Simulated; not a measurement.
# Si7H4C7 (hydrogen-terminated (110) film, 7 layers): band edges against the vacuum level, part 2 of 2

Aim: where the band edges of Si7H4C7 (hydrogen-terminated (110) film, 7 layers) lie below the vacuum, level by level.

Density functionals and G0W0, plane waves, PAW, Coulomb interaction cut off across the vacuum. Known limits of the many-body steps: not at the basis limit; coarse mesh for a sheet.

So far. Step 2 (LDA, 6×4×1 mesh): The gap is indirect, with the least direct gap 0.11 eV higher. Step 3 (HSE06, 6×4×1 mesh): The gap stands +0.97 eV against LDA.

## (4) G0W0@LDA, 401 bands, 6×4×1 mesh

Now the one-shot GW correction: screening in the RPA, then the self-energy of the levels asked for. This step takes PAW set soft_1 files.

This step: G0W0 on LDA, plane waves, PAW; PAW set soft_1.

Input file input.yaml:

```yaml
crystal:
  lattice:
    - [3.082985566, 0.0, 0.0]
    - [0.0, 4.36, 0.0]
    - [0.0, 0.0, 46.4]
  atoms:
    - { symbol: Si, position: [1.0, 0.0035293473, 0.4016300998] }
    - { symbol: C, position: [1.0, 0.7496128817, 0.4341628945] }
    - { symbol: Si, position: [0.5, 0.5020088762, 0.4342194752] }
    - { symbol: C, position: [0.5, 0.2437109954, 0.4020203455] }
    - { symbol: Si, position: [0.0, 0.0013124011, 0.4670860702] }
    - { symbol: C, position: [1.0, 0.7500133688, 0.5] }
    - { symbol: Si, position: [0.5, 0.50094955, 0.5] }
    - { symbol: C, position: [0.5, 0.2501481769, 0.4670861775] }
    - { symbol: Si, position: [1.0, 0.0013124011, 0.5329139298] }
    - { symbol: C, position: [1.0, 0.7496128817, 0.5658371055] }
    - { symbol: Si, position: [0.5, 0.5020088762, 0.5657805248] }
    - { symbol: C, position: [0.5, 0.2501481769, 0.5329138225] }
    - { symbol: Si, position: [1.0, 0.0035293473, 0.5983699002] }
    - { symbol: C, position: [0.5, 0.2437109954, 0.5979796545] }
    - { symbol: H, position: [1.0, 0.8082148057, 0.3748208062] }
    - { symbol: H, position: [0.5, 0.3880131414, 0.3823606718] }
    - { symbol: H, position: [1.0, 0.8082148057, 0.6251791938] }
    - { symbol: H, position: [0.5, 0.3880131414, 0.6176393282] }
  periodic: [true, true, false]
kpoints:
  mp_grid: { grid: [6, 4, 1] }
hamiltonian:
  xc: lda
  pseudopotentials: { kind: paw, paw: { folder: soft_1 }, xc_functional: pbe }
scf:
  occupations: { method: fixed }
gw:
  n_empty_bands: 371
  ecut_chi: 41
  qp_bands: [v4, c4]
  qp_kpoints: band_edges
  screening: { model: contour_deformation }
```

Command:

```bash
> dft run input.yaml --threads 3 --pin off --max-ram 92160MiB --backend cuda --events-out ev --progress --plain --runs-dir out --devices 1 --max-vram 13GiB
```

Numbers of over 12 decimals in the logs are rounded to 6 here.

Log:

```text
GPUs: using 1 of 1 available (devices: 1).
[...]
GPU FFT provider: cuFFT
GPU libraries: cuBLAS 13.8.2, cuFFT 12.4.0, cuSOLVER 12.3.4
Crystal: 18 atoms, lattice volume = 623.700 Å³
Basis set: ecut = 420 eV, 12151 PW (Γ)
Bands: 48, of which v1, the nominal top of the filled ones, is band 30 counted from 1 (29 counted from 0)
Symmetry: 4 space group operations
[...]
k-points: 12 of 24 (time reversal used)
[...]
0    34     -0.9924    -2.9211    -2.4048    -6.0599  0.8672    -0.2536    -0.2584  root
[...]
9    31     -3.5368    -7.0852    -3.4661   -11.5776  0.8214    -2.5024    -2.5104  root
     9    32     -3.2430    -7.4778    -3.4232   -11.9481  0.8200    -2.1877    -2.1959  root
     9    33     -2.3816    -6.6604    -3.5996   -11.4194  0.8186    -1.2101    -1.2222  root
     9    34     -1.6638    -7.2984    -3.6643   -12.2042  0.8148    -0.4079    -0.4224  root
[key lines of the parts left out:]
SCF converged after 10 iterations
Free energy (F): -6027.606244 eV
Fermi energy:    -5.304190 eV
```

It took 40 s on 1 × NVIDIA H100 80GB HBM3 (shared by 6 runs) with 3 threads of AMD EPYC 7R13 (Zen 3), shared host; peak memory 2.5 GiB.

Numbers from this step:

```yaml
bands_summed: 401
plane_waves_in_the_screening_matrix: 379
g0w0_gap_on_the_mesh: 2.653 eV
k_of_the_valence_top: 0, 0, 0
k_of_the_conduction_bottom: -0.5, 0, 0
starting_gap_on_the_mesh: 1.767 eV
least_direct_g0w0_gap_on_the_computed_points: 2.765 eV
```

The gap on the mesh goes from 1.77 eV to 2.65 eV, a correction of +0.89 eV. Between the two edge states, bare exchange in place of the xc potential would open the gap by 6.90 eV, and correlation takes back 6.02 eV.

## (5) G0W0@LDA, 949 bands, 6×4×1 mesh

Another rung: the empty bands reach about as high as the screening cutoff, so the two stay in balance.

input.yaml: that of step 4 with these lines changed.

```diff
@@ -32,5 +32,6 @@
   occupations: { method: fixed }
+  convergence: { dr2_threshold: 1.0e-10 }
 gw:
-  n_empty_bands: 371
-  ecut_chi: 41
+  n_empty_bands: 919
+  ecut_chi: 75.0
   qp_bands: [v4, c4]
```

Log:

```text
GPUs: using 1 of 1 available (devices: 1).
[...]
GPU FFT provider: cuFFT
GPU libraries: cuBLAS 13.8.2, cuFFT 12.4.0, cuSOLVER 12.3.4
Crystal: 18 atoms, lattice volume = 623.700 Å³
Basis set: ecut = 420 eV, 12151 PW (Γ)
Bands: 48, of which v1, the nominal top of the filled ones, is band 30 counted from 1 (29 counted from 0)
Symmetry: 4 space group operations
[...]
k-points: 12 of 24 (time reversal used)
[...]
0    34     -0.9924    -2.9210    -2.4978    -6.0598  0.8662    -0.3479    -0.3514  root
[...]
9    31     -3.5367    -7.0852    -3.6648   -11.5776  0.8175    -2.7041    -2.7091  root
     9    32     -3.2430    -7.4778    -3.6497   -11.9481  0.8156    -2.4175    -2.4224  root
     9    33     -2.3815    -6.6603    -3.8031   -11.4194  0.8149    -1.4177    -1.4256  root
     9    34     -1.6637    -7.2984    -3.9299   -12.2042  0.8099    -0.6793    -0.6879  root
[key lines of the parts left out:]
SCF converged after 13 iterations
Free energy (F): -6027.606244 eV
Fermi energy:    -5.304103 eV
```

Run time: 82 s. Hardware: 1 × NVIDIA H100 80GB HBM3 (shared by 6 runs) with 3 threads; peak memory 4.9 GiB; 2 min of CPU time.

Numbers from this step:

```
bands summed                                 : 949
plane waves in the screening matrix          : 919
G0W0 gap on the mesh                         : 2.888 eV
k of the valence top                         : 0, 0, 0
k of the conduction bottom                   : -0.5, 0, 0
starting gap on the mesh                     : 1.767 eV
least direct G0W0 gap on the computed points : 2.994 eV
```

Against the run with 6×4×1 mesh, 371 empty bands, screening to 41 eV, PAW set soft_1 files, the gap moves by +0.24 eV.

## (6) Edges on one scale

Energies in eV below the vacuum level of the top face. Times are wall times on 1 × NVIDIA H100 80GB HBM3 (shared by 6 runs) with 3 threads of AMD EPYC 7R13 (Zen 3), shared host, good to a factor of about two.

```
              level   mesh  ionisation potential  electron affinity  difference  time
                LDA  6×4×1                  5.30               3.54        1.77  18 s
              HSE06  6×4×1                  5.75               3.00        2.74  60 s
G0W0@LDA, 401 bands  6×4×1                  5.16               2.51        2.65  40 s
G0W0@LDA, 949 bands  6×4×1                  5.60               2.71        2.89  82 s
```

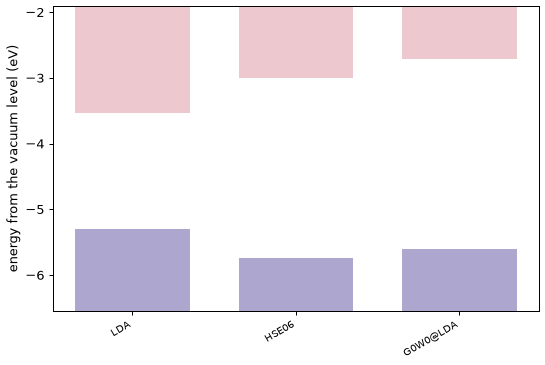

Valence (lower) and conduction (upper) bands against the vacuum level.

## (7) Results

| Quantity | Value |
| --- | --- |
| LDA | IP 5.30 eV, EA 3.54 eV |
| HSE06 | IP 5.75 eV, EA 3.00 eV |
| G0W0@LDA, 949 bands (short of the band limit) | IP 5.60 eV, EA 2.71 eV |
| estimated G0W0 limit | IP 5.91 eV, EA 2.85 eV |
| known limits | not at the basis limit; coarse mesh for a sheet |

What this shows: From 401 to 949 bands the ionisation potential grows by +0.43 eV while the gap changes by +0.24 eV. A line in one over the bands estimates limits of 5.91 eV and 2.85 eV. Against LDA, G0W0 at that limit moves the valence edge by −0.61 eV and the conduction edge by +0.68 eV. Absolute G0W0 levels, the valence edge above all, usually converge more slowly with bands than the gap, and all values hold for this one mesh. In a film the band edges may be surface states, so its gap need not approach the bulk's. At these cutoffs the gaps of films stand short of the band limit, often by tenths of an eV, while the trend with thickness is less touched. The mesh in the plane is coarse for a sheet; gap and any exciton binding can still move on denser ones.

[Paths, hosts, dates, memory and timing lines, banners, echoed tables and standing remarks are left out of the program output.]

[Logs are printed without paths, hosts, clocks, repeated set-up lines and the standing remarks that a program may print on its own settings, such as how far it seeks lower states.]

[Runs of the session that timed out or met a known fault of the program may be left out.]

[Cells called generated may have been cut or substituted from an entry of the Crystallography Open Database or the Materials Project.]

[Hosts, paths, dates, database ids (printed as entryN), source tags and the programs' standing remarks are cut or masked in the printed files.]
